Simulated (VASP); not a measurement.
**A vacancy on the Al site in Al**

How easily does a vacancy on the Al site form in Al? The host is relaxed first, then a supercell is run with and without the defect.

Program: VASP 6.6.1. Level of theory: PBEsol; plane waves and PAW (Al). Results are calculated unless marked as measured.

## (1) The host crystal

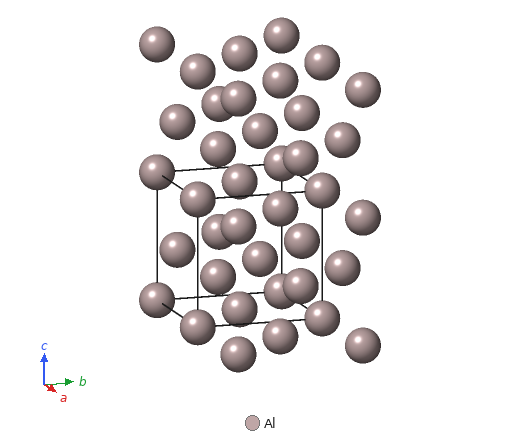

Start, viewed slightly off an axis; aluminium light grey. 2×1×2 cells are drawn. This picture shows the conventional cell, with its axes. Some periodic images of atoms are drawn too.

## (2) Relaxing the host crystal

The later steps need the crystal at this functional's own lattice; a raised cutoff keeps the stress reliable while the cell changes.

Input file INCAR:

```
SYSTEM = Al
PREC = Accurate
ENCUT = 350
EDIFF = 1E-06
NELM = 120
ISMEAR = 1
SIGMA = 0.15
LREAL = .FALSE.
ALGO = Normal
GGA = PS
NBANDS = 7
LORBIT = 11
LWAVE = .FALSE.
LCHARG = .FALSE.
KPAR = 8
IBRION = 2
NSW = 40
ISIF = 3
EDIFFG = -0.02
POTIM = 0.4
```

Input file POSCAR:

```
Al
1.0
    0.0000000000      2.0250000000      2.0250000000
    2.0250000000      0.0000000000      2.0250000000
    2.0250000000      2.0250000000      0.0000000000
Al
1
Direct
    0.0000000000      0.0000000000      0.0000000000
```

Input file KPOINTS:

```
Automatic mesh
0
Gamma
14 14 14
0 0 0
```

Potentials, in the order of the species: Al (PBE family, release 64).

On the command line:

```console
$ mpirun -np 8 vasp_std
```

What it wrote:

```text
[banner, memory and clock lines left out]
running    8 mpi-ranks, on    1 nodes
 distrk:  each k-point on    1 cores,    8 groups
 distr:  one band on    1 cores,    1 groups

 POSCAR found type information on POSCAR Al
 POSCAR found :  1 types and       1 ions
|                                                                             |
|           W    W    AA    RRRRR   N    N  II  N    N   GGGG   !!!           |
|           W    W   A  A   R    R  NN   N  II  NN   N  G    G  !!!           |
|           W    W  A    A  R    R  N N  N  II  N N  N  G       !!!           |
|           W WW W  AAAAAA  RRRRR   N  N N  II  N  N N  G  GGG   !            |
|           WW  WW  A    A  R   R   N   NN  II  N   NN  G    G                |
|           W    W  A    A  R    R  N    N  II  N    N   GGGG   !!!           |
|                                                                             |
|     For optimal performance we recommend to set                             |
|       NCORE = 2 up to number-of-cores-per-socket                            |
|     NCORE specifies how many cores store one orbital (NPAR=cpu/NCORE).      |
|     This setting can greatly improve the performance of VASP for DFT.       |
|     The default, NCORE=1 might be grossly inefficient on modern             |
|     multi-core architectures or massively parallel machines. Do your        |
|     Unfortunately you need to use the default for GW and RPA                |
|     calculations (for HF NCORE is supported but not extensively tested      |
|     yet).                                                                   |
|                                                                             |

|                                                                             |
|               ----> ADVICE to this user running VASP <----                  |
|                                                                             |
|     You enforced a specific xc type in the INCAR file but a different       |
|     [... a line on the potential file left out ...]
|     I HOPE YOU KNOW WHAT YOU ARE DOING!                                     |
|                                                                             |

 LDA part: xc-table for (Slater+PW92), standard interpolation
 POSCAR, INCAR and KPOINTS ok, starting setup
 FFT: planning ... GRIDC
 FFT: planning ... GRID_SOFT
 FFT: planning ... GRID
 WAVECAR not read
 entering main loop
       N       E                     dE             d eps       ncg     rms          rms(c)
DAV:   1    -0.317276432259E+01   -0.31728E+01   -0.68245E+02  1659   0.156E+02
DAV:   2    -0.410457472322E+01   -0.93181E+00   -0.86879E+00  1988   0.174E+01
DAV:   3    -0.410916131287E+01   -0.45866E-02   -0.45839E-02  2009   0.123E+00
DAV:   4    -0.410916891494E+01   -0.76021E-05   -0.76011E-05  2191   0.425E-02
DAV:   5    -0.410916892349E+01   -0.85524E-08   -0.89724E-08  2058   0.878E-04    0.140E+00
DAV:   6    -0.409198440678E+01    0.17185E-01   -0.23024E-03  1869   0.220E-01    0.797E-01
DAV:   7    -0.408037837968E+01    0.11606E-01   -0.62783E-03  1827   0.351E-01    0.169E-01
DAV:   8    -0.408036278811E+01    0.15592E-04   -0.22573E-05  2135   0.353E-02    0.100E-02
DAV:   9    -0.408036199719E+01    0.79092E-06   -0.40758E-07  1981   0.307E-03
   1 F= -.40803620E+01 E0= -.40803062E+01  d E =-.408036E+01
 curvature:   0.00 expect dE= 0.000E+00 dE for cont linesearch  0.000E+00
 trial: gam= 0.00000 g(F)=  0.825E-66 g(S)=  0.631E-02 ort = 0.000E+00 (trialstep = 0.100E+01)
 search vector abs. value=  0.631E-02
 bond charge predicted
       N       E                     dE             d eps       ncg     rms          rms(c)
DAV:   1    -0.408409712961E+01   -0.37343E-02   -0.36535E-02  1848   0.861E-01    0.151E-01
DAV:   2    -0.408391076654E+01    0.18636E-03   -0.19047E-04  1827   0.102E-01    0.597E-02
DAV:   3    -0.408378889260E+01    0.12187E-03   -0.47673E-05  1904   0.282E-02    0.190E-02
DAV:   4    -0.408378363774E+01    0.52549E-05   -0.31204E-06  2114   0.749E-03    0.126E-02
DAV:   5    -0.408378367058E+01   -0.32848E-07   -0.18998E-08   882   0.954E-04
   2 F= -.40837837E+01 E0= -.40837493E+01  d E =-.342167E-02
 trial-energy change:   -0.003422  1 .order   -0.003369   -0.006305   -0.000432
 step:   1.0696(harm=  1.0736)  dis= 0.00000  next Energy=    -4.083799 (dE=-0.344E-02)
 reached required accuracy - stopping structural energy minimisation
```

Run time: 2.4 s. Hardware: 8 MPI ranks of Intel Xeon Platinum 8488C (Sapphire Rapids), shared host; peak memory 0.86 GiB.

Lines that name or quote the potential files are left out of all logs, and their timing lines are given in words.

Parts of OUTCAR (step 2):

```text
ion  position               nearest neighbor table
   1  0.000  0.000  0.000-

  LATTYP: Found a face centered cubic cell.
 ALAT       =     4.0500000000

 Subroutine GETGRP returns: Found 48 space group operations
 (whereof 48 operations were pure point group operations)

The static configuration has the point symmetry O_h .

 Found    104 irreducible k-points:

   k-points           NKPTS =    104   k-points in BZ     NKDIM =    104   number of bands    NBANDS=      7

   dimension x,y,z NGX =    18 NGY =   18 NGZ =   18
   dimension x,y,z NGXF=    36 NGYF=   36 NGZF=   36

   ENCUT  =  350.0 eV  25.72 Ry    5.07 a.u.   4.37  4.37  4.37*2*pi/ulx,y,z

   NELECT =       3.0000    total number of electrons

 k-points in reciprocal lattice and weights: Automatic mesh
   0.00000000  0.00000000  0.00000000       0.000
   0.07142857  0.00000000  0.00000000       0.003
   0.14285714  0.00000000  0.00000000       0.003
   0.21428571  0.00000000  0.00000000       0.003
   0.28571429  0.00000000  0.00000000       0.003
   0.35714286  0.00000000  0.00000000       0.003
   0.42857143  0.00000000  0.00000000       0.003
   0.50000000  0.00000000  0.00000000       0.001
   0.07142857  0.07142857  0.00000000       0.002
[...]
-0.28571429  0.42857143  0.21428571       0.009
  -0.28571429  0.50000000  0.21428571       0.004

 average (electrostatic) potential at core
       1 -72.0799

 E-fermi :   8.1240

 k-point     1 :       0.0000    0.0000    0.0000
  band No.  band energies     occupation
      1      -3.1066      2.00000
      2      20.8820      0.00000
      3      20.8820      0.00000
      4      20.8820      0.00000
      5      22.5244      0.00000
      6      22.5244      0.00000
    ...

 k-point     2 :       0.0714    0.0000    0.0000
  band No.  band energies     occupation
      1      -2.9661      2.00000
      2      18.7543      0.00000
      3      20.4479      0.00000
      4      20.4479      0.00000
      5      23.1354      0.00000
      6      23.1771      0.00000
    ...

 k-point     3 :       0.1429    0.0000    0.0000
  band No.  band energies     occupation
      1      -2.5452      2.00000
      2      15.8425      0.00000
      3      19.8243      0.00000
      4      19.8243      0.00000
      5      23.0331      0.00000
      6      24.3118      0.00000
    ...

  Total       -0.0159939     -0.0159939     -0.0159939      0.0000000      0.0000000      0.0000000
  in kB       -1.5854306     -1.5854306     -1.5854306      0.0000000      0.0000000      0.0000000
  external PRESSURE =      -1.5854306 kB  Pullay stress =       0.0000000 kB

  energy-cutoff  :      350.00
  volume of cell :       16.16
      direct lattice vectors                 reciprocal lattice vectors
    -0.000000000  2.006762134  2.006762134    -0.249157581  0.249157581  0.249157581
     2.006762134 -0.000000000  2.006762134     0.249157581 -0.249157581  0.249157581
     2.006762134  2.006762134  0.000000000     0.249157581  0.249157581 -0.249157581

 POSITION                                       TOTAL-FORCE (eV/Angst)
 -----------------------------------------------------------------------------------
      2.00676      2.00676      4.01352        -0.000000     -0.000000     -0.000000
 -----------------------------------------------------------------------------------
    total drift:                                0.000000     -0.000000      0.000000

  FREE ENERGIE OF THE ION-ELECTRON SYSTEM (eV)
  ---------------------------------------------------
  free  energy   TOTEN  =        -4.0837836706 eV

  energy  without entropy=       -4.0836804814  energy(sigma->0) =       -4.08374927

 reached required accuracy - stopping structural energy minimisation

 total charge
# of ion       s       p       d       tot
------------------------------------------
    1        0.426   0.350   0.000   0.776

[... 3 further parts left out ...]
```

CONTCAR:

```
Al
   1.00000000000000
    -0.0000000000000000    2.0067621342247213    2.0067621342247213
     2.0067621342247213   -0.0000000000000000    2.0067621342247213
     2.0067621342247213    2.0067621342247213    0.0000000000000000
  Al
     1
Direct
     1.0000000000000000    1.0000000000000000    0.0000000000000000
```

This run has no spin polarisation. Its electron count is odd, so without a moment it is a metal by construction. The PAW data sets were made with PBE, which is usual practice but a small mismatch for other functionals. The run keeps the 48 symmetry operations of its start, so it cannot find a distortion of lower symmetry.

The steps of the relaxation:

| step | energy less that of the first step (eV) | largest force (eV/Å) | pressure (GPa) | volume (Å³) |
| --- | --- | --- | --- | --- |
| 1 | 0.0000 | 0.0000 | -2.25 | 16.61 |
| 2 | -0.0034 | 0.0000 | -0.16 | 16.16 |

| conventional cell, symmetrised | before | after | change |
| --- | --- | --- | --- |
| a (Å) | 4.050 | 4.014 | -0.9 % |
| b (Å) | 4.050 | 4.014 | -0.9 % |
| c (Å) | 4.050 | 4.014 | -0.9 % |
| volume (Å³/atom) | 16.61 | 16.16 | -2.7 % |

Final coordinates:

```
Al
1.0
     0.00000    2.00676    2.00676
     2.00676    0.00000    2.00676
     2.00676    2.00676    0.00000
Al
1
Cartesian
  0.0000 0.0000 0.0000
```

This step gave:

| Item | Value |
| --- | --- |
| electronic cycles | 14 |
| electrons | 3 |
| free energy (TOTEN) | -4.084 eV |
| Fermi energy | 8.124 eV |
| metallic | yes |

The run ended after 2 ionic steps, 0.003 eV below its first step, once forces and stress met EDIFFG = -0.02.

(Continued in part 2 of 3.)

[Lines on the potential files, build, host, timing and source positions are cut from VASP's logs without a mark.]

[Logs are printed without paths, hosts, clocks, repeated set-up lines and the standing remarks that a program may print on its own settings, such as how far it seeks lower states.]

[Hosts, paths, dates, database ids (printed as entryN), source tags and the programs' standing remarks are cut or masked in the printed files.]

[Runs that stopped without an error message from VASP are left out.]

[In band tables of VASP the shares of atoms and orbitals are scaled to a sum of 1 inside the atoms' spheres.]
